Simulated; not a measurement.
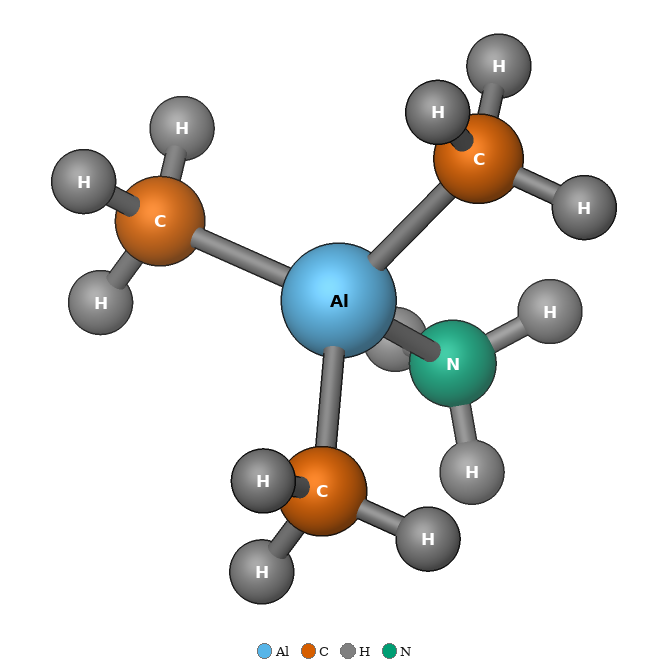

The structure as it stands in the input.

Input:

```yaml
crystal:
  periodic: [false, false, false]
  atoms:
    - {symbol: Al, position_ang: [0.051085, -0.050264, 0.261846]}
    - {symbol: C, position_ang: [0.224206, 1.803989, 0.936324]}
    - {symbol: C, position_ang: [-1.597249, -1.036721, 0.744833]}
    - {symbol: C, position_ang: [1.717495, -1.106284, 0.085115]}
    - {symbol: H, position_ang: [-0.343200, 1.334361, -1.936925]}
    - {symbol: N, position_ang: [-0.342082, 0.336549, -1.754016]}
    - {symbol: H, position_ang: [-0.691632, 2.392641, 0.804148]}
    - {symbol: H, position_ang: [0.440040, 1.815035, 2.010632]}
    - {symbol: H, position_ang: [1.040732, 2.357190, 0.456631]}
    - {symbol: H, position_ang: [-2.506817, -0.440001, 0.604860]}
    - {symbol: H, position_ang: [-1.587005, -1.331407, 1.800258]}
    - {symbol: H, position_ang: [-1.722365, -1.963206, 0.171432]}
    - {symbol: H, position_ang: [1.576647, -2.031022, -0.487459]}
    - {symbol: H, position_ang: [2.528410, -0.544843, -0.394544]}
    - {symbol: H, position_ang: [2.098404, -1.411412, 1.066250]}
    - {symbol: H, position_ang: [-1.247656, -0.033487, -2.022309]}
    - {symbol: H, position_ang: [0.360885, -0.091216, -2.347174]}
basis:
  gaussian: {orbitals: def2-SVP}
hamiltonian: {xc: {name: CAM-B3LYP}, dispersion: d4}
neb:
  images: 5
  climbing: true
  max_iterations: 40
  initial_path: linear
  final_atoms:
    - {symbol: Al, position_ang: [-0.116155, -0.815255, -0.484992]}
    - {symbol: C, position_ang: [0.222025, 2.196618, 0.824536]}
    - {symbol: C, position_ang: [-1.663977, -1.033383, 0.687525]}
    - {symbol: C, position_ang: [1.711553, -1.287218, 0.023697]}
    - {symbol: H, position_ang: [0.038908, 2.042404, -0.240689]}
    - {symbol: N, position_ang: [-0.396022, -0.251778, -2.146281]}
    - {symbol: H, position_ang: [-0.707899, 2.072222, 1.378568]}
    - {symbol: H, position_ang: [0.963464, 1.482322, 1.186124]}
    - {symbol: H, position_ang: [0.604187, 3.206240, 0.974564]}
    - {symbol: H, position_ang: [-2.531909, -0.464243, 0.343161]}
    - {symbol: H, position_ang: [-1.442464, -0.717801, 1.711416]}
    - {symbol: H, position_ang: [-1.968267, -2.084332, 0.742991]}
    - {symbol: H, position_ang: [1.917235, -2.340859, -0.195098]}
    - {symbol: H, position_ang: [2.456395, -0.697873, -0.518888]}
    - {symbol: H, position_ang: [1.890313, -1.147940, 1.093873]}
    - {symbol: H, position_ang: [-1.296377, -0.021432, -2.534232]}
    - {symbol: H, position_ang: [0.318890, -0.137796, -2.846375]}
```

Command:

```sh
dft run in.yaml --threads 8 --pin off --events-out ev --progress --plain --max-ram 19148MiB
```

Output (its end):

```
mean field -11386.45002578 eV, -418.4443204342 hartree, gradient 2.9e-6 eV, S^2 0.000000; 0 other end points of the search recorded, 0 dependent functions left out
the calculation of the forces begins
reference -11386.45016614 eV, -418.4443255923 hartree; 25, 25 occupied and 109, 109 virtual orbitals, 1470 factors
these checks for a lower state are left out or cut short: stability, starts, cluster_reference, orbital_swaps, neighbouring_geometries, increment
1469 factors; integrals over basis functions are off by at most 1.2e-3 eV
511 factors; integrals over basis functions are off by at most 5.4e-7 eV
mean field -11386.96886013 eV, -418.4633872450 hartree, gradient 2.6e-6 eV, S^2 0.000000; 0 other end points of the search recorded, 0 dependent functions left out
the calculation of the forces begins
reference -11386.96900395 eV, -418.4633925303 hartree; 25, 25 occupied and 109, 109 virtual orbitals, 1469 factors
these checks for a lower state are left out or cut short: stability, starts, cluster_reference, orbital_swaps, neighbouring_geometries, increment
1469 factors; integrals over basis functions are off by at most 1.2e-3 eV
511 factors; integrals over basis functions are off by at most 5.1e-7 eV
mean field -11386.96185724 eV, -418.4631298936 hartree, gradient 1.3e-6 eV, S^2 0.000000; 0 other end points of the search recorded, 0 dependent functions left out
the calculation of the forces begins
reference -11386.96200042 eV, -418.4631351555 hartree; 25, 25 occupied and 109, 109 virtual orbitals, 1469 factors
NEB iter  14: max|band force component| = 4.708e-2 eV/Å  barrier→ = 1.3025 eV  barrier← = 1.2900 eV  CI = image 2  CI's point: of a kind that is not told: the force calls were inconclusive, a negative curvature could not be distinguished from the path's own, the only one lies far off the path, or fixed occupations may fill a level only in part  Δτ_max = 0.0000 Å  (932 SCF iters)
Total energy: -11385.91570219 eV, -418.4246844046 hartree
Atom 0 at    -0.023618    -0.363387    -0.021413 Å, force     0.011924     0.027367    -0.008597 eV/Å
Atom 1 at     0.164764     1.777183     0.448428 Å, force    -0.002596    -0.005589    -0.055208 eV/Å
Atom 2 at    -1.671183    -0.998280     0.818925 Å, force     0.004859    -0.004859    -0.007053 eV/Å
Atom 3 at     1.724695    -1.209568     0.207159 Å, force     0.000586    -0.001907    -0.001303 eV/Å
Atom 4 at    -0.062537     1.255153    -0.856996 Å, force    -0.002014    -0.009941     0.046395 eV/Å
Atom 5 at    -0.283461     0.328038    -1.801411 Å, force    -0.000998     0.016118    -0.007069 eV/Å
Atom 6 at    -0.748983     2.361681     0.635345 Å, force     0.000323     0.007219     0.013358 eV/Å
Atom 7 at     0.478745     1.375138     1.431141 Å, force    -0.009811    -0.007324     0.005383 eV/Å
Atom 8 at     0.972542     2.468399     0.159370 Å, force     0.001230    -0.016190     0.006683 eV/Å
Atom 9 at    -2.529342    -0.333858     0.625987 Å, force    -0.004015     0.000590     0.000145 eV/Å
Atom 10 at    -1.572688    -1.090571     1.913093 Å, force    -0.000273     0.002954     0.003266 eV/Å
Atom 11 at    -1.945840    -1.998605     0.442133 Å, force    -0.001251     0.004299     0.003281 eV/Å
Atom 12 at     1.745373    -2.207218    -0.264103 Å, force     0.002831    -0.000830     0.003208 eV/Å
Atom 13 at     2.542527    -0.623794    -0.244217 Å, force    -0.000288     0.000602    -0.001315 eV/Å
Atom 14 at     1.981459    -1.357766     1.269069 Å, force     0.002880     0.000432     0.003034 eV/Å
Atom 15 at    -1.202263     0.368684    -2.238607 Å, force     0.000280    -0.006593    -0.004407 eV/Å
Atom 16 at     0.429707     0.248675    -2.524002 Å, force    -0.003667    -0.006347     0.000198 eV/Å
Dipole moment:    -0.051229     0.150844    -0.377013 e Å
```

The calculation finished and met its thresholds.

Run time: the run behind this (17 atoms in its input) took 4.2 min on 8 threads of virtual AMD Turin. The host was shared, and the program was a development build.
